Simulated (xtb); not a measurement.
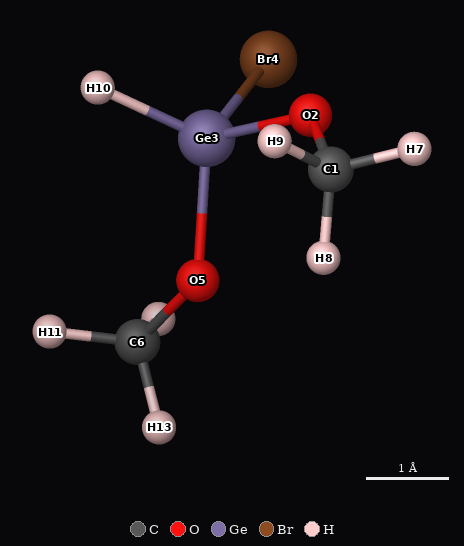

**Figure 1.** The structure as given in the input (ball-and-stick view, seen at a tilt; atoms are numbered from 1 in the order of the input). Sticks mark near contacts.

## Run report: C$_{2}$H$_{7}$BrGeO$_{2}$, frequency calculation (part 1 of 2)

C$_{2}$H$_{7}$BrGeO$_{2}$, computed with GFN2-xTB (xtb 6.7.1).

The geometry was optimised with GFN2-xTB.

### What the program printed
```
* xtb version 6.7.1
   ID    Z sym.   atoms
    1    6 C      1, 6
    2    8 O      2, 5
    3   32 Ge     3
    4   35 Br     4
    5    1 H      7-13

           -------------------------------------------------
          |                Calculation Setup                |
           -------------------------------------------------

          program call               : xtb input.xyz --hess --input xcontrol --gfn 2 --parallel 1
          coordinate file            : input.xyz
          omp threads                :                     1

           -------------------------------------------------
          |                 G F N 2 - x T B                 |
           -------------------------------------------------

      * Hamiltonian:
        H0-scaling (s, p, d)           1.850000    2.230000    2.230000
        zeta-weighting                 0.500000
      * Dispersion:
        s8                             2.700000
        a1                             0.520000
        a2                             5.000000
        s9                             5.000000
      * Repulsion:
        kExp                           1.500000    1.000000
        rExp                           1.000000
      * Coulomb:
        alpha                          2.000000
        third order                    shell-resolved
        anisotropic                    true
        a3                             3.000000
        a5                             4.000000
        cn-shift                       1.200000
        cn-exp                         4.000000
        max-rad                        5.000000

          ...................................................
          :                      SETUP                      :
          :.................................................:
          :  # basis functions                  43          :
          :  # atomic orbitals                  41          :
          :  # shells                           21          :
          :  # electrons                        38          :
          :  max. iterations                   250          :
          :  Hamiltonian                  GFN2-xTB          :
          :  restarted?                      false          :
          :  GBSA solvation                  false          :
          :  PC potential                    false          :
          :  electronic temp.          300.0000000     K    :
          :  accuracy                    1.0000000          :
          :  -> integral cutoff          0.2500000E+02      :
          :  -> integral neglect         0.1000000E-07      :
          :  -> SCF convergence          0.1000000E-05 Eh   :
          :  -> wf. convergence          0.1000000E-03 e    :
          :  Broyden damping             0.4000000          :
          :  net charge                          0          :
          :  unpaired electrons                  0          :
          ...................................................

 iter      E             dE          RMSdq      gap      omega  full diag
   1    -21.7592396 -0.217592E+02  0.818E+00    5.95       0.0  T
   2    -21.5314415  0.227798E+00  0.108E+01    7.36       1.0  T
   3    -22.1718483 -0.640407E+00  0.480E+00    6.67       1.0  T
   4    -22.1983933 -0.265451E-01  0.168E+00    6.16       1.0  T
   5    -22.2018736 -0.348024E-02  0.133E+00    6.20       1.0  T
   6    -22.2073431 -0.546956E-02  0.503E-01    6.30       1.0  T
   7    -22.2078316 -0.488506E-03  0.295E-01    6.25       1.0  T
   8    -22.2077928  0.388386E-04  0.209E-01    6.24       1.0  T
   9    -22.2079586 -0.165756E-03  0.713E-02    6.26       1.0  T
  10    -22.2079829 -0.243729E-04  0.154E-02    6.25       1.8  T
  11    -22.2079830 -0.670125E-07  0.780E-03    6.25       3.6  T
  12    -22.2079832 -0.177111E-06  0.387E-03    6.25       7.2  T
  13    -22.2079832 -0.329799E-07  0.104E-03    6.25      26.7  T
  14    -22.2079832 -0.924423E-09  0.581E-04    6.25      47.7  T
  15    -22.2079832 -0.119136E-08  0.134E-04    6.25     206.6  T

   *** convergence criteria satisfied after 15 iterations ***

         #    Occupation            Energy/Eh            Energy/eV
      -------------------------------------------------------------
         1        2.0000           -0.8466825             -23.0394
       ...           ...                  ...                  ...
        13        2.0000           -0.4808523             -13.0847
        14        2.0000           -0.4621386             -12.5754
        15        2.0000           -0.4577640             -12.4564
        16        2.0000           -0.4461064             -12.1392
        17        2.0000           -0.4440805             -12.0840
        18        2.0000           -0.4386417             -11.9360
        19        2.0000           -0.4366543             -11.8820 (HOMO)
        20                         -0.2069807              -5.6322 (LUMO)
        21                         -0.1226442              -3.3373
        22                         -0.1193335              -3.2472
        23                         -0.0576302              -1.5682
        24                          0.0185464               0.5047
       ...                                ...                  ...
        41                          1.5335718              41.7306
      -------------------------------------------------------------
                  HL-Gap            0.2296737 Eh            6.2497 eV
             Fermi-level           -0.3218175 Eh           -8.7571 eV

 SCC (total)                   0 d,  0 h,  0 min,  0.031 sec
 SCC setup                      ...        0 min,  0.000 sec (  0.541%)
 Dispersion                     ...        0 min,  0.000 sec (  0.378%)
 classical contributions        ...        0 min,  0.000 sec (  0.107%)
 integral evaluation            ...        0 min,  0.004 sec ( 12.378%)
 iterations                     ...        0 min,  0.018 sec ( 58.385%)
 molecular gradient             ...        0 min,  0.008 sec ( 27.158%)
 printout                       ...        0 min,  0.000 sec (  0.910%)

         :::::::::::::::::::::::::::::::::::::::::::::::::::::
         ::                     SUMMARY                     ::
         :::::::::::::::::::::::::::::::::::::::::::::::::::::
         :: total energy             -22.074081623133 Eh    ::
         :: gradient norm              0.000167209195 Eh/a0 ::
         :: HOMO-LUMO gap              6.249738844319 eV    ::
         ::.................................................::
         :: SCC energy               -22.207954257399 Eh    ::
         :: -> isotropic ES            0.032741558300 Eh    ::
         :: -> anisotropic ES         -0.008425242647 Eh    ::
         :: -> anisotropic XC         -0.019327882914 Eh    ::
         :: -> dispersion             -0.008627701155 Eh    ::
         :: repulsion energy           0.133872634266 Eh    ::
         :: add. restraining           0.000000000000 Eh    ::
         :: total charge               0.000000000000 e     ::
         :::::::::::::::::::::::::::::::::::::::::::::::::::::

           -------------------------------------------------
          |                Numerical Hessian                |
           -------------------------------------------------
step length          :   0.00500
SCC accuracy         :   0.05000
Hessian scale factor :   1.00000
frozen atoms in %    :   0.00000    0
RMS gradient         :   0.00017
estimated CPU  time      0.03 min

writing file <hessian>.

 projected vibrational frequencies (cm⁻¹)
eigval :       -0.00    -0.00    -0.00    -0.00     0.00     0.00
eigval :       45.82    57.29    87.36    94.01    98.04   122.73
eigval :      186.32   219.61   279.02   323.59   471.65   504.50
eigval :      613.27   626.85  1043.42  1055.64  1130.30  1133.24
eigval :     1136.40  1138.66  1407.70  1414.09  1473.20  1475.19
eigval :     1475.56  1477.27  1782.43  2954.77  2961.77  2963.66
eigval :     2976.47  2992.63  2992.98
           -------------------------------------------------
          |                Property Printout                |
           -------------------------------------------------

    * Orbital Energies and Occupations

         #    Occupation            Energy/Eh            Energy/eV
      -------------------------------------------------------------
         1        2.0000           -0.8466822             -23.0394
       ...           ...                  ...                  ...
         7        2.0000           -0.5614293             -15.2773
         8        2.0000           -0.5563499             -15.1391
         9        2.0000           -0.5544838             -15.0883
        10        2.0000           -0.5481003             -14.9146
        11        2.0000           -0.5411335             -14.7250
        12        2.0000           -0.5316390             -14.4666
        13        2.0000           -0.4808525             -13.0847
        14        2.0000           -0.4621386             -12.5754
        15        2.0000           -0.4577641             -12.4564
        16        2.0000           -0.4461064             -12.1392
        17        2.0000           -0.4440808             -12.0841
        18        2.0000           -0.4386414             -11.9360
        19        2.0000           -0.4366541             -11.8820 (HOMO)
        20                         -0.2069810              -5.6322 (LUMO)
        21                         -0.1226448              -3.3373
        22                         -0.1193341              -3.2472
        23                         -0.0576307              -1.5682
        24                          0.0185463               0.5047
        25                          0.0245173               0.6671
        26                          0.0326163               0.8875
        27                          0.0358653               0.9759
        28                          0.0641846               1.7466
        29                          0.1042817               2.8376
        30                          0.1191228               3.2415
       ...                                ...                  ...
        41                          1.5335711              41.7306
      -------------------------------------------------------------
                  HL-Gap            0.2296731 Eh            6.2497 eV
             Fermi-level           -0.3218175 Eh           -8.7571 eV

     #   Z          covCN         q      C6AA      α(0)
     1   6 C        3.666     0.052    19.960     6.407
     2   8 O        1.631    -0.343    19.793     6.005
     3  32 Ge       3.416     0.390   169.547    23.676
     4  35 Br       0.843    -0.096   187.444    22.074
     5   8 O        1.630    -0.356    20.033     6.041
     6   6 C        3.657     0.052    19.994     6.418
     7   1 H        0.925     0.059     2.211     2.325
     8   1 H        0.924     0.049     2.331     2.387
     9   1 H        0.924     0.038     2.479     2.462
    10   1 H        0.933     0.015     2.808     2.620
    11   1 H        0.924     0.037     2.494     2.470
    12   1 H        0.924     0.046     2.365     2.405
    13   1 H        0.924     0.059     2.214     2.327

 Mol. C6AA /au·bohr⁶  :       3040.251034
 Mol. C8AA /au·bohr⁸  :     128042.629208
 Mol. α(0) /au        :         87.618639

Wiberg/Mayer (AO) data.
largest (>0.10) Wiberg bond orders for each atom

 ---------------------------------------------------------------------------
     #   Z sym  total        # sym  WBO       # sym  WBO       # sym  WBO
 ---------------------------------------------------------------------------
     1   6 C    3.937 --     9 H    0.986     8 H    0.984     7 H    0.979
                             2 O    0.964
     2   8 O    2.292 --     3 Ge   1.124     1 C    0.964
     3  32 Ge   4.101 --     2 O    1.124     4 Br   1.104     5 O    1.092
                            10 H    0.741
     4  35 Br   1.336 --     3 Ge   1.104    10 H    0.100
     5   8 O    2.278 --     3 Ge   1.092     6 C    0.969
     6   6 C    3.939 --    11 H    0.986    12 H    0.982    13 H    0.978
Molecule has no symmetry elements
It seems to be the C1 point group
                             5 O    0.969
     7   1 H    0.996 --     1 C    0.979
     8   1 H    0.998 --     1 C    0.984
     9   1 H    0.999 --     1 C    0.986
    10   1 H    1.000 --     3 Ge   0.741     4 Br   0.100
    11   1 H    0.999 --     6 C    0.986
    12   1 H    0.998 --     6 C    0.982
    13   1 H    0.997 --     6 C    0.978
```

Timing: the xtb run behind this (13 atoms in its input) needed 2 s (wall time) on one thread of Intel Xeon at 2.5 GHz (Skylake/Cascade Lake). Launch command: `xtb input.xyz --hess --input xcontrol --gfn 2 --parallel 1 > out.txt`. The host was shared with other jobs.
